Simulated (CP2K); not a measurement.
# CH8GeOSi (SMILES [CH3][GeH2][O][SiH3]): GFN0-xTB

Aim: the vertical singlet–triplet gap of CH8GeOSi at GFN0-xTB, from 2 runs. 

The calculation is run with CP2K 2026.2.

## (1) Starting point

CH8GeOSi: 12 atoms, total charge 0, spin state singlet. As SMILES, `[CH3][GeH2][O][SiH3]`. The shape comes from a force field and isn't a relaxed structure. This is one conformer, not always the lowest.

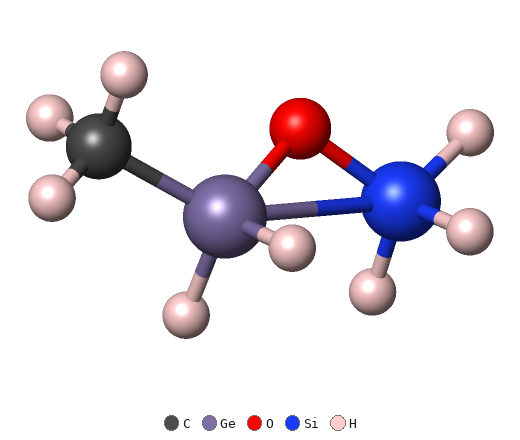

Viewed from a chosen angle; carbon dark grey, germanium purple, oxygen red, silicon blue, hydrogen pink.

## (2) Energy and forces at GFN0-xTB

File run.py:

```python
import numpy as np
from ase import Atoms
from ase.calculators.cp2k import CP2K

atoms = Atoms(['C', 'Ge', 'O', 'Si', 'H', 'H', 'H', 'H', 'H', 'H', 'H', 'H'],
              positions=[(0.974700, 1.974400, -0.523400),
                         (0.200200, 0.211900, -0.532100),
                         (-0.379100, -0.193400, 1.109800),
                         (-0.887300, -1.785700, 1.012500),
                         (0.140800, 2.725600, -0.234300),
                         (1.782800, 2.091300, 0.166000),
                         (1.295300, 2.280000, -1.554300),
                         (1.352100, -0.753400, -0.988800),
                         (-0.985300, 0.167100, -1.477700),
                         (-2.086600, -1.843500, 0.094900),
                         (0.089400, -2.719300, 0.603600),
                         (-1.420100, -2.210200, 2.357800)])
atoms.set_cell([19.9, 21.4, 19.9])
atoms.center()
inp = """
&FORCE_EVAL
  METHOD QS
  &DFT
    &QS
      METHOD XTB
      EPS_DEFAULT 1.0E-10
      &XTB
        GFN_TYPE 0
        CHECK_ATOMIC_CHARGES F
      &END XTB
    &END QS
    &POISSON
      PERIODIC NONE
      POISSON_SOLVER ANALYTIC
    &END POISSON
    &SCF
      SCF_GUESS ATOMIC
      EPS_SCF 1.0E-06
      MAX_SCF 150
      ADDED_MOS 2
      &DIAGONALIZATION
        ALGORITHM STANDARD
      &END DIAGONALIZATION
      &MIXING
        METHOD DIRECT_P_MIXING
        ALPHA 0.4
      &END MIXING
    &END SCF
    &PRINT
      &MOMENTS
        PERIODIC F
        REFERENCE COM
        MAX_MOMENT 1
      &END MOMENTS
      &MO ON
        ENERGIES T
        OCCUPATION_NUMBERS T
        NDIGITS 6
        &EACH
          QS_SCF 0
        &END EACH
        ADD_LAST NUMERIC
      &END MO
      &HIRSHFELD OFF
      &END HIRSHFELD
    &END PRINT
  &END DFT
  &SUBSYS
  &END SUBSYS
&END FORCE_EVAL
"""
cp2k = CP2K(command="cp2k.psmp -s", label="mol", inp=inp, basis_set=None, basis_set_file=None, potential_file=None, pseudo_potential=None, xc=None, cutoff=None, max_scf=None, charge=None, uks=False,
            force_eval_method=None, print_level="LOW", poisson_solver=None, stress_tensor=False)
atoms.calc = cp2k
print("E / eV:", round(atoms.get_potential_energy(), 6))
forces = atoms.get_forces()
print(np.array2string(forces, precision=5, suppress_small=True))
print("largest force / (eV/A): %.4f" % np.linalg.norm(forces, axis=1).max())
```

The run is started by

```bash
OMP_NUM_THREADS=1 python run.py
```

Output:

```text
E / eV: -374.11537
[[-1.65698  1.49399 -0.81093]
 [ 0.49281 -0.54162 -0.23609]
 [-0.18279 -1.21733 -0.2273 ]
 [-1.13123  1.3053   0.67589]
 [ 1.22378 -0.83747 -0.29619]
 [ 0.59495  0.20445  0.38682]
 [-0.07267 -0.17861  0.83982]
 [-0.75311  0.29533  0.12213]
 [ 0.22405 -0.14056 -0.02949]
 [ 0.37517 -0.07555  0.24161]
 [ 0.62215 -0.56875 -0.25973]
 [ 0.26387  0.26083 -0.40655]]
largest force / (eV/A): 2.3739
```

mol.out:

```text
CP2K| version string:                                       CP2K version 2026.2
 CP2K| Input file name                                                   mol.inp

[... 16 lines left out ...]
 *** WARNING in qs_kind_types.F:2330 :: Information provided in the input ***
[... 8 lines left out ...]
 *** WARNING in qs_kind_types.F:2330 :: Information provided in the input ***
[... 44 lines left out ...]
  Repulsive potential energy:                                   0.11718720506580
[... 2 lines left out ...]
  Dispersion energy:                                           -0.00371433277773
[... 4 lines left out ...]
 TB_DIPOLE| Ref. Point [Bohr]      19.02674277      20.01513220      18.04652761
[... 2 lines left out ...]
 TB_DIPOLE| Derivative [a.u.]       0.00000000       0.00000000       0.00000000
[... 42 lines left out ...]
 -------------------------------------------------------------------------------
```

Run time: 1.2 s. Hardware: 1 thread of Arm Neoverse N1, shared host; peak memory 0.14 GiB.

## (3) The triplet

File run.py:

```python
import numpy as np
from ase import Atoms
from ase.calculators.cp2k import CP2K

atoms = Atoms(['C', 'Ge', 'O', 'Si', 'H', 'H', 'H', 'H', 'H', 'H', 'H', 'H'],
              positions=[(0.974700, 1.974400, -0.523400),
                         (0.200200, 0.211900, -0.532100),
                         (-0.379100, -0.193400, 1.109800),
                         (-0.887300, -1.785700, 1.012500),
                         (0.140800, 2.725600, -0.234300),
                         (1.782800, 2.091300, 0.166000),
                         (1.295300, 2.280000, -1.554300),
                         (1.352100, -0.753400, -0.988800),
                         (-0.985300, 0.167100, -1.477700),
                         (-2.086600, -1.843500, 0.094900),
                         (0.089400, -2.719300, 0.603600),
                         (-1.420100, -2.210200, 2.357800)])
atoms.set_cell([19.9, 21.4, 19.9])
atoms.center()
template = """
&FORCE_EVAL
 METHOD Quickstep
 &DFT
  CHARGE 0
  MULTIPLICITY 3
  UKS T
  &QS
   METHOD XTB
   EPS_DEFAULT 1.0E-10
   &XTB
    GFN_TYPE 0
    CHECK_ATOMIC_CHARGES F
   &END XTB
  &END QS
  &POISSON
   PERIODIC NONE
   POISSON_SOLVER ANALYTIC
  &END POISSON
  &SCF
   SCF_GUESS ATOMIC
   EPS_SCF 1.0E-06
   MAX_SCF 150
   ADDED_MOS 2
   &DIAGONALIZATION
    ALGORITHM STANDARD
   &END DIAGONALIZATION
   &MIXING
    METHOD DIRECT_P_MIXING
    ALPHA 0.4
   &END MIXING
  &END SCF
  &PRINT
   &MOMENTS
    PERIODIC F
    REFERENCE COM
    MAX_MOMENT 1
   &END MOMENTS
   &MO ON
    ENERGIES T
    OCCUPATION_NUMBERS T
    NDIGITS 6
    &EACH
     QS_SCF 0
    &END EACH
    ADD_LAST NUMERIC
   &END MO
   &HIRSHFELD OFF
   &END HIRSHFELD
  &END PRINT
 &END DFT
 &SUBSYS
 &END SUBSYS
&END FORCE_EVAL
"""
calc = CP2K(command="cp2k.psmp -s", label="molecule", inp=template, basis_set=None, basis_set_file=None, potential_file=None, pseudo_potential=None, xc=None, cutoff=None, max_scf=None, charge=None, uks=False,
            force_eval_method=None, print_level="LOW", poisson_solver=None, stress_tensor=False)
atoms.calc = calc
e = atoms.get_potential_energy()
f = atoms.get_forces()
print(f"energy = {e:.6f} eV")
print("forces (eV/angstrom):")
for s, v in zip(atoms.get_chemical_symbols(), f):
    print(f"{s:2s} {v[0]:10.5f} {v[1]:10.5f} {v[2]:10.5f}")
```

The run is started by

```bash
OMP_NUM_THREADS=1 python run.py
```

Output:

```text
energy = -368.474947 eV
forces (eV/angstrom):
C    -1.57072    1.64321   -0.82530
Ge    0.24240   -1.33233   -0.30662
O    -0.32712    0.18981    0.18671
Si    1.57199    0.27645   -1.64696
H     1.20505   -0.84964   -0.29098
H     0.59882    0.19826    0.38353
H    -0.06771   -0.18556    0.83922
H    -0.33936    0.41225    0.11881
H     0.09352    0.10297    0.12714
H    -1.27630    0.13401    0.29177
H     0.73379   -0.59397    0.15793
H    -0.86435    0.00454    0.96475
```

molecule.out:

```text
CP2K| version string:                                       CP2K version 2026.2
 CP2K| Input file name                                              molecule.inp

[... 16 lines left out ...]
 *** WARNING in qs_kind_types.F:2330 :: Information provided in the input ***
[... 8 lines left out ...]
 *** WARNING in qs_kind_types.F:2330 :: Information provided in the input ***
[... 64 lines left out ...]
  Repulsive potential energy:                                   0.11718720506580
[... 2 lines left out ...]
  Dispersion energy:                                           -0.00371433277773
[... 4 lines left out ...]
 TB_DIPOLE| Ref. Point [Bohr]      19.02674277      20.01513220      18.04652761
[... 2 lines left out ...]
 TB_DIPOLE| Derivative [a.u.]       0.00000000       0.00000000       0.00000000
[... 54 lines left out ...]
 -------------------------------------------------------------------------------
```

Wall time 1.2 s (1 thread of Arm Neoverse N1, shared host); peak memory 0.14 GiB.

## (4) Outcome

Level: GFN0-xTB.

| quantity | value |
| --- | --- |
| singlet: total energy | -13.74849 Eh |
| singlet: dipole moment (from atomic charges alone) | 1.42 D |
| singlet: HOMO energy | -11.94 eV |
| singlet: LUMO energy | -6.30 eV |
| singlet: HOMO–LUMO gap | 5.64 eV |
| singlet: dispersion energy | -9.75 kJ/mol |
| triplet: total energy | -13.54121 Eh |
| triplet: dipole moment (from atomic charges alone) | 6.56 D |
| triplet: HOMO energy (highest over α and β) | -6.30 eV |
| triplet: dispersion energy | -9.75 kJ/mol |
| vertical energy of the triplet above the singlet | 5.640 eV |

**Reading.** The method runs without spin polarisation, so open shells lack the exchange term that lowers high spin: such gaps come out too high and can have the wrong sign. At this shape the triplet lies 5.64 eV (544 kJ/mol) above the singlet.
